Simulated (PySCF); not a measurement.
# ClH7Si4 (SMILES Cl[SiH]1[SiH2][SiH2][SiH2]1): what the fields show

The calculation's input:

```
{"job": {"kind": "uv", "xc": "wB97X-D", "basis": "def2-SVPD", "nstates": 8, "ntriplets": 3}, "charge": 0, "multiplicity": 1}
Cl     0.915841    -1.630021     2.603310
Si     0.550155    -1.426150     0.586302
Si    -1.591677    -0.522298     0.150408
Si    -0.566855     1.449641    -0.651731
Si     1.573528     0.509099    -0.309808
H      0.907148    -2.757118     0.078955
H     -2.523870    -0.393241     1.276964
H     -2.375333    -1.270092    -0.842648
H     -0.889771     1.835656    -2.031811
H     -0.863222     2.677695     0.099128
H      2.504906     1.257429     0.543011
H      2.360349     0.268715    -1.528107
```

Launched as:

```sh
OMP_NUM_THREADS=1 python probes_run.py task.json out
```

Geometry: GFN2-xTB.

Theory: wB97X-D/def2-SVPD, SCF density, gas phase in PySCF.

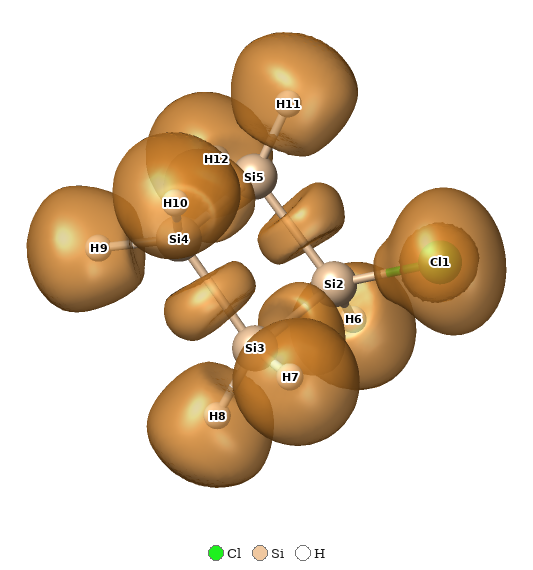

Figure 1. Isosurface of the ELF at 0.75 (orange), seen at a tilt. Core shells and regions of very low density are left out.

Where are the electrons localised?

The ELF exceeds this value in four regions between bonded Si–Si atoms (shared pairs), seven regions around hydrogen nuclei and one region on Cl in which the atom's valence shell and bonds are merged.


Si–Cl (2.06 Å): the ELF peaks at about 0.90 between the atoms: a polar covalent bond. Si–Si (2.36 Å): the ELF peaks at about 1 between the atoms, as expected for a covalent bond.

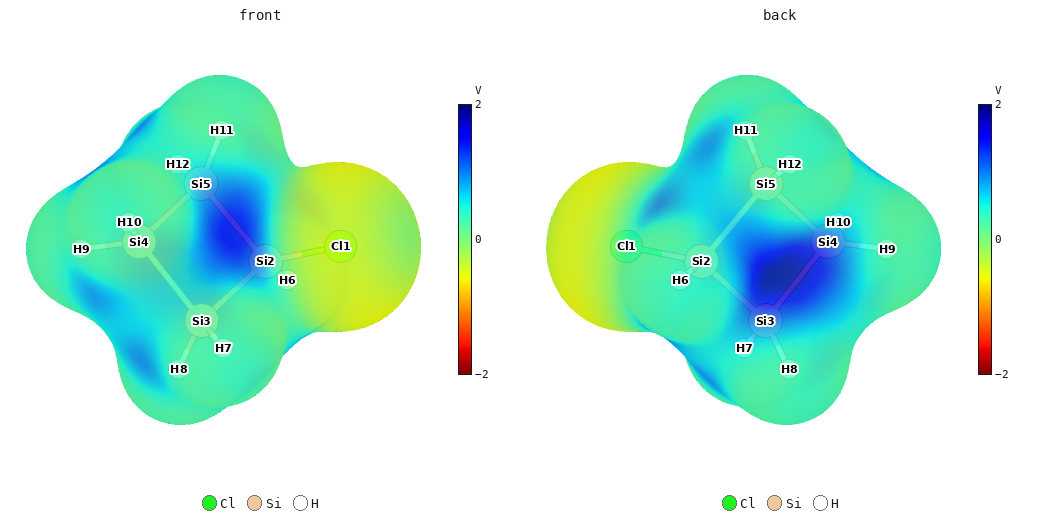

Figure 2. The electrostatic potential painted on the density surface at 0.002 e/bohr³, seen from the front and from behind; the colour scale runs from red (negative) to blue (positive).

Describe the electrostatic potential map.

The most negative region (about −0.6 V, or −14 kcal/mol for a unit charge) lies over Cl1, the most positive (about +1.8 V, or +42 kcal/mol for a unit charge) over Si2, Si3 and Si5.

Run time: the TDDFT wB97X-D/def2-SVPD run behind this (12 atoms in its input) took 21 s on one thread of Intel Xeon 6975P-C, with a peak memory of 0.81 GiB. The host was shared, so the time is rough.
